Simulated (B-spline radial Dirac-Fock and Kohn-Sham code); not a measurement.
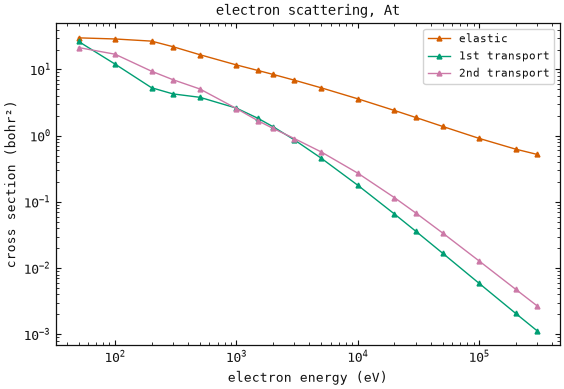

Integrated elastic and transport cross sections for electrons against energy. System: neutral At. Computed with a B-spline radial atomic code: Dirac partial waves in the static Dirac–Fock field with Furness–McCarthy exchange, no polarisation or absorption.

### What are the elastic and first transport cross sections at 100 keV?

0.909 and 0.00588 bohr².
